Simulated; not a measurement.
# Band structure of PbSe by PBEsol and r²SCAN

PbSe (space group Fm3̄m, No. 225); a = 6.177 Å. The same cell and path were run with PBEsol and r²SCAN. Each set has its zero at its own valence-band top.

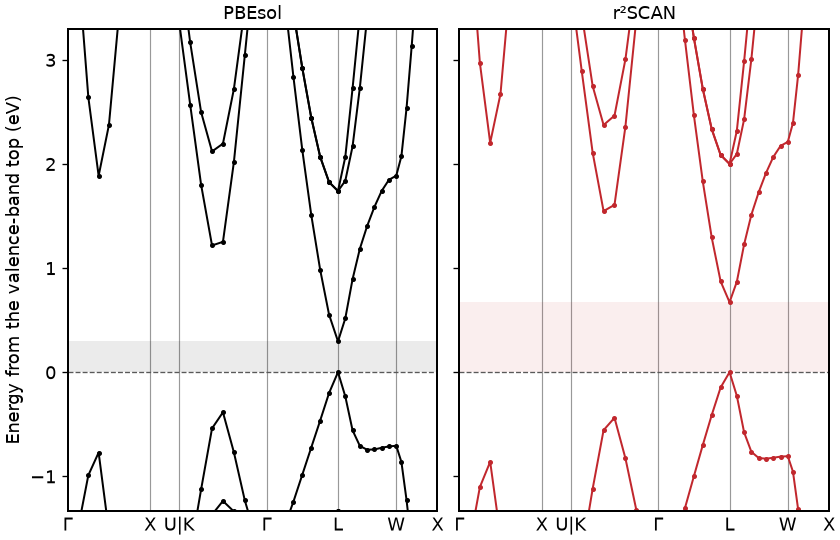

```
functional  gap on the path (eV)  smallest vertical gap (eV)  valence top  conduction bottom
    PBEsol                  0.30                        0.30            L                  L
    r²SCAN                  0.67                        0.67            L                  L
```

r²SCAN gives the widest gap on this path, 0.67 eV, and PBEsol the narrowest, 0.30 eV: 0.37 eV apart. Both band edges stay at the same points. No spin–orbit coupling is included, which for Pb changes the bands noticeably.

Values given without a source come from calculations.

Measured cost of the runs behind these results (SCF, dense-mesh levels and bands, from a saved state, PbSe, 2 atoms, k-mesh 8×8×8), all on 4 threads of Intel Xeon at 2.50GHz (Skylake/Cascade Lake), shared host:

| level | cutoff | dense mesh | wall time |
| --- | --- | --- | --- |
| r2SCAN | 500 eV | 16×16×16 | 9.6 s |
| PBEsol | 420 eV | 18×18×18 | 6.7 s |

Each time is that of one step. Some steps read the files of earlier runs, which need not all be listed here.
